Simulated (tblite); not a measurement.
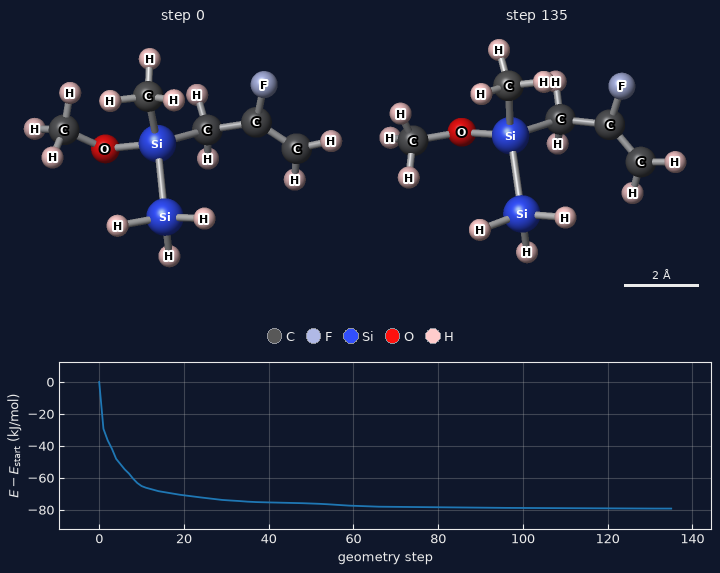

First and last geometry of a relaxation of C5H13FOSi2, with the history of the run. The picture is a ball-and-stick view, seen at a tilt.

All numbers below come from tblite, GFN2-xTB geometry optimisation, gas phase. 

**What do the curves and the structures tell?**

It converged. Over 135 geometry steps the energy falls by 79.2 kJ/mol. The atom that moves furthest after the best rigid fit is an H atom (0.87 Å). By element the largest moves are H 0.87 Å, C 0.49 Å, O 0.47 Å, Si 0.22 Å, F 0.15 Å. Near-neighbour distances that change, for instance: O–Si 1.738 → 1.639 Å, C–Si 1.835 → 1.922 Å, Si–Si 2.239 → 2.320 Å, C–Si 1.854 → 1.912 Å. Among the angles between lasting bonds that change: Si–O–C 111.6° → 127.1°, Si–Si–O 104.9° → 112.5°, C–C–Si 116.9° → 109.8°. Among other motions, groups turn about O–Si by about 40°, C–Si by about 25°. Cost: 5 s on 1 thread of AMD EPYC, with other jobs on the host.
